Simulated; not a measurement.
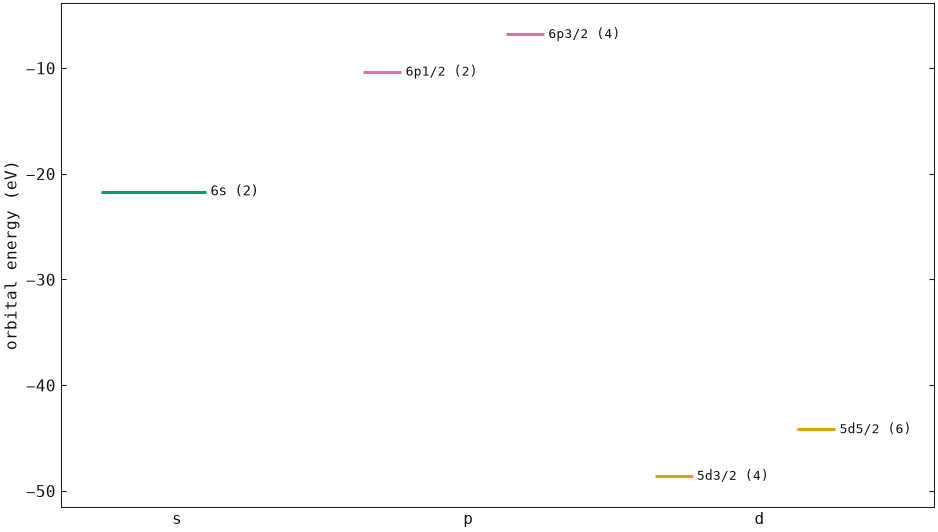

**Figure 1.** The outer levels are drawn by angular momentum (occupations in brackets, the lower j at the left of each column). The highest occupied level is 6p3/2 at −6.79 eV. The highest 3 occupied levels, from the top down, are 6p3/2 (−6.79 eV), 6p1/2 (−10.3 eV), 6s (−21.7 eV). Spin-orbit splittings: 6p 3.55 eV, 5d 4.42 eV.

## Atomic calculation, with input and output: Rn

- system: atomic radon (Rn) in the configuration [Xe] 4f14 5d10 6s2 6p6.
- method: Dirac Kohn-Sham, PBE, spin-unpolarised, spherical densities, finite nucleus (the in-house radial solver)

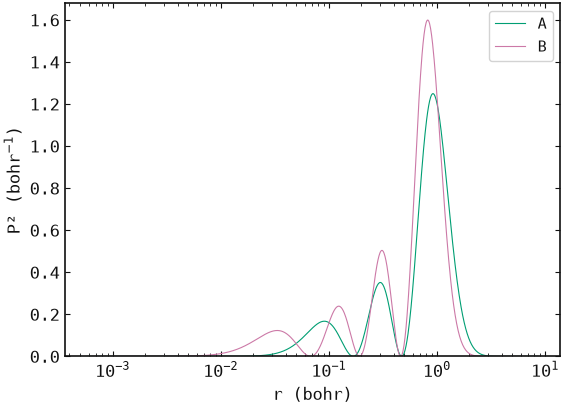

**Figure 2.** The radial probability densities P² (large components) of 5p3/2 and 5d3/2. A is 5d3/2; B is 5p3/2. 5p3/2: outer maximum at 0.823 bohr, ⟨r⟩ = 0.896 bohr, 3 nodes, eigenvalue −118.9 eV; 5d3/2: outer maximum at 0.921 bohr, ⟨r⟩ = 1.06 bohr, 2 nodes, eigenvalue −48.6 eV.

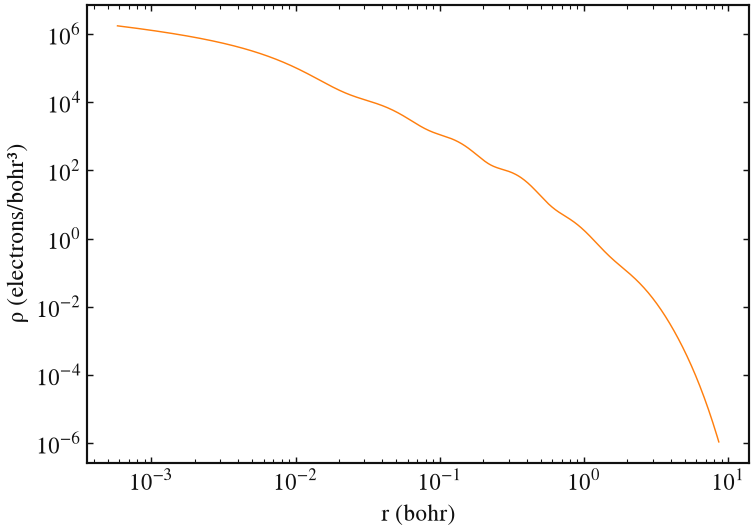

**Figure 3.** The electron density ρ(r) on a logarithmic scale. The density falls from 1.7×10⁶ electrons/bohr³ at the inner end (r = 0.00058 bohr) to 0.001 at r = 4.58 bohr, a common measure of the size of an atom or ion. The highest occupied orbital, 6p3/2 (⟨r⟩ = 2.60 bohr, −6.79 eV), is also the most diffuse and sets the fall-off far out: over the last part drawn ln ρ falls by 1.7 per bohr, against 2√(−2ε) = 1.4 for the pure exponential. The steps in the slope mark the shells; the radial density has its minima at 0.020, 0.082 and 0.23 bohr.

These pictures come from the run below.

Input file:
```
Z 86
configuration [Rn]
relativity Dirac
functional pbe,pbe
spin unpolarised
j_filling energy
nucleus finite rms 5.6915 fm
c 137.035999084
```

Energies in input and log are in hartree, lengths in bohr (the nuclear radius in fm).

Log:
```
1s1/2   1   2.0000       -3614.48163612
2s1/2   1   2.0000        -657.59197876
2p1/2   1   2.0000        -633.04283739
2p3/2   1   4.0000        -531.96644810
3s1/2   1   2.0000        -161.24412126
3p1/2   1   2.0000        -150.02443639
3p3/2   1   4.0000        -127.16420440
3d3/2   1   4.0000        -108.82036242
3d5/2   1   6.0000        -104.03372115
4s1/2   1   2.0000         -38.42692978
4p1/2   1   2.0000         -33.46588428
4p3/2   1   4.0000         -27.72013023
4d3/2   1   4.0000         -19.65994090
4d5/2   1   6.0000         -18.58932498
4f5/2   1   6.0000          -8.06927721
4f7/2   1   8.0000          -7.81054528
5s1/2   1   2.0000          -7.36805615
5p1/2   1   2.0000          -5.56887387
5p3/2   1   4.0000          -4.36849500
5d3/2   1   4.0000          -1.78543094
5d5/2   1   6.0000          -1.62312260
6s1/2   1   2.0000          -0.79667119
6p1/2   1   2.0000          -0.38005198
6p3/2   1   4.0000          -0.24954961
Etot -23611.9894308804
Ekin 27969.95411991032
Encl -60152.669496067945
Eh 8994.990896042082
Exc -424.2649507648545
err 7.547939094981632e-09
it 14
```

Orbitals:

```csv
orbital,occupation,energy (eV),⟨r⟩ (bohr),outer maximum (bohr)
1s,2,−98355.1,0.01505,0.00913
2s,2,−17894.0,0.06253,0.0537
2p1/2,2,−17226.0,0.05103,0.0389
2p3/2,4,−14475.5,0.06045,0.0471
3s,2,−4387.7,0.1626,0.151
3p1/2,2,−4082.4,0.1532,0.140
3p3/2,4,−3460.3,0.1703,0.157
3d3/2,4,−2961.2,0.1475,0.121
3d5/2,6,−2830.9,0.1526,0.126
4s,2,−1045.7,0.3565,0.338
4p1/2,2,−910.653,0.3563,0.335
4p3/2,4,−754.303,0.3915,0.367
4d3/2,4,−534.974,0.3924,0.357
4d5/2,6,−505.841,0.4034,0.367
4f5/2,6,−219.576,0.4044,0.319
4f7/2,8,−212.536,0.4102,0.323
5s,2,−200.495,0.7699,0.721
5p1/2,2,−151.537,0.8116,0.749
5p3/2,4,−118.873,0.8956,0.823
5d3/2,4,−48.584,1.058,0.921
5d5/2,6,−44.167,1.093,0.948
6s,2,−21.679,1.869,1.65
6p1/2,2,−10.342,2.235,1.88
6p3/2,4,−6.791,2.596,2.15
```

Slater integrals of the outer shells (hartree):

```tsv
integral	value
F0(6p3/2,6p3/2)	0.3485
F2(6p3/2,6p3/2)	0.1859
F0(6p3/2,6p1/2)	0.3727
F2(6p3/2,6p1/2)	0.1959
G0(6p3/2,6p1/2)	0.3542
G2(6p3/2,6p1/2)	0.1908
F0(6p3/2,6s1/2)	0.3970
G1(6p3/2,6s1/2)	0.2258
F0(6p3/2,5d5/2)	0.4370
F2(6p3/2,5d5/2)	0.1283
G1(6p3/2,5d5/2)	0.0404
G3(6p3/2,5d5/2)	0.0364
F0(6p1/2,6p1/2)	0.4042
F2(6p1/2,6p1/2)	0.2169
```

Summary:

- outcome: converged
- total energy: −23611.9894 hartree
- kinetic energy: 27969.9541 hartree
- electron–nucleus energy: −60152.6695 hartree
- Hartree energy: 8994.9909 hartree
- exchange–correlation energy: −424.264951 hartree
- radius at density 0.001 e/bohr³: 4.58 bohr
- SCF iterations: 14
- hardware: 1 CPU thread, shared host

Timing: the run behind this needed 0.16 s on one thread (processor not recorded).
